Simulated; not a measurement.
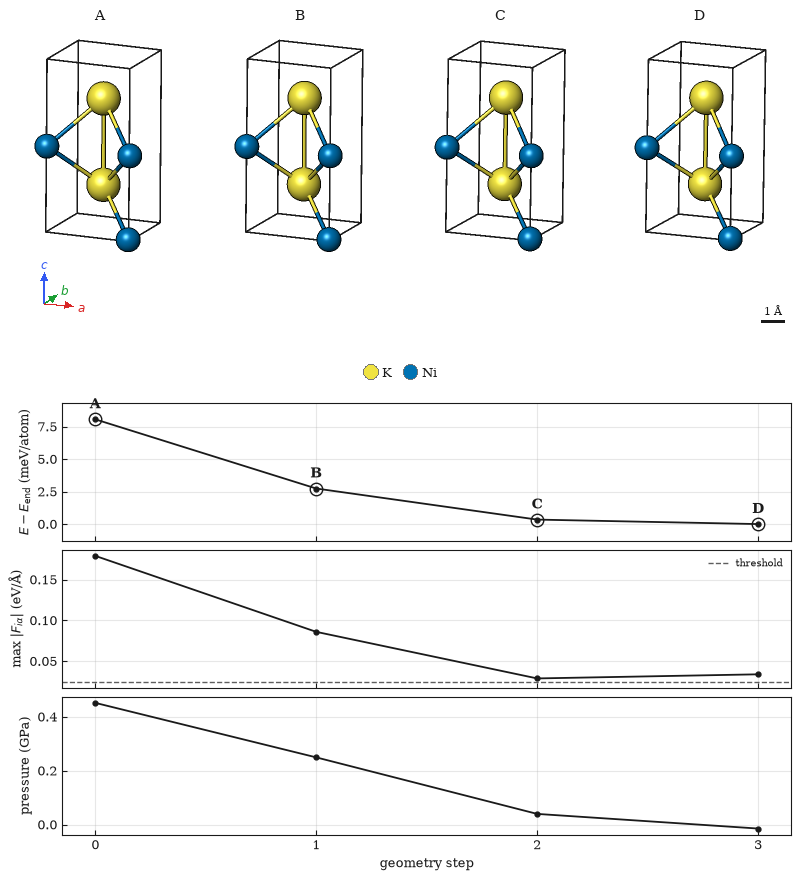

Frames of a relaxation of crystalline KNi (a generated structure, set up in P1) (coarse preliminary run), marked on the history of the run. The picture is a ball-and-stick view of the cell of the calculation, seen slightly off an axis.

Level of theory: DFT PBE, scalar-relativistic, plane waves, PAW.

The input:
```yaml
crystal:
  lattice:
    - [-0.0492818934, 3.8828043129, -0.0393850793]
    - [0.0396512674, -0.0393850793, 3.8689292849]
    - [7.6814484549, -0.0985637867, 0.0793025348]
  atoms:
    - { symbol: K, position: [0.5024273444, 0.5013251325, 0.2470495821] }
    - { symbol: K, position: [0.5075296571, 0.4735315382, 0.7493545906] }
    - { symbol: Ni, position: [1.0010715211, 1.0119604425, 0.4948619515], spin: 1.03 }
    - { symbol: Ni, position: [-0.0110285226, 0.0131828868, 0.0087338758], spin: 1.03 }
basis:
  ecutwfc: 420
kpoints:
  mp_grid: { grid: [6, 6, 4] }
hamiltonian:
  xc: pbe
scf:
  occupations: { method: gaussian, width: 0.2 }
  lower_state_search: "off"
output:
  forces: true
  stress: true
  eigenvalues: true
  populations: true
magnetization:
  spin_polarized: true
relax:
  adjacent_minimum: "off"
  f_tol: 0.025
  max_steps: 60
  cell: { stress_tol: 0.25 }
```

Launched with:
```bash
dft run input.yaml --threads 1 --pin off --max-ram 2048MiB --backend cpu --events-out ev --progress --plain --runs-dir out
```

Q: Describe the path.

A: The run was cut off at its time limit before the relaxation converged, so the last structure is only a point on the way. Over 3 geometry steps the energy falls by 8.1 meV per atom. The largest force component goes from 0.18 to 0.034 eV/Å. Pressure: 0.45 GPa at the start and −0.01 GPa at the end. K2 moves most relative to the cell: 0.11 Å along [−1 3 0]. By element the largest moves are K 0.11 Å, Ni 0.07 Å. The drawn cell changes as follows: a 3.883 → 3.939 Å (+1.4 %), b 3.869 → 3.921 Å (+1.3 %), c 7.682 → 7.689 Å (+0.1 %), α 88.8° → 90.0°, β 91.5° → 90.0°, γ 91.2° → 89.9°; the volume changes by +2.9 %. Some distances before and after: K2–Ni4 3.231 → 3.437 Å, K2–Ni4 (another image) 3.597 → 3.419 Å, K2–Ni3 3.269 → 3.435 Å, K1–Ni3 3.438 → 3.326 Å. The space group (tolerance 0.01 Å) goes from P1 (No. 1) to Pmm2 (No. 25). Cost: 6.7 min on 1 thread of Arm Neoverse V1, on a shared host, peak memory 0.63 GiB. From step 0 to 1: K2 moves most (0.05 Å), volume +1.1 %, energy −5.3 meV per atom. From step 1 to 2: K2 moves most (0.06 Å), volume +1.4 %, energy −2.4 meV per atom. From step 2 to 3: Ni4 moves most (0.02 Å), volume +0.4 %, energy −0.3 meV per atom.

```json
{"step": "0", "E − E(0), meV/atom": "0.00", "largest force component, eV/Å": "0.1791", "pressure, GPa": "0.45", "volume, Å³/atom": "28.838"}
{"step": "1", "E − E(0), meV/atom": "-5.32", "largest force component, eV/Å": "0.0859", "pressure, GPa": "0.25", "volume, Å³/atom": "29.152"}
{"step": "2", "E − E(0), meV/atom": "-7.71", "largest force component, eV/Å": "0.0288", "pressure, GPa": "0.04", "volume, Å³/atom": "29.570"}
{"step": "3", "E − E(0), meV/atom": "-8.06", "largest force component, eV/Å": "0.0339", "pressure, GPa": "-0.01", "volume, Å³/atom": "29.685"}
```
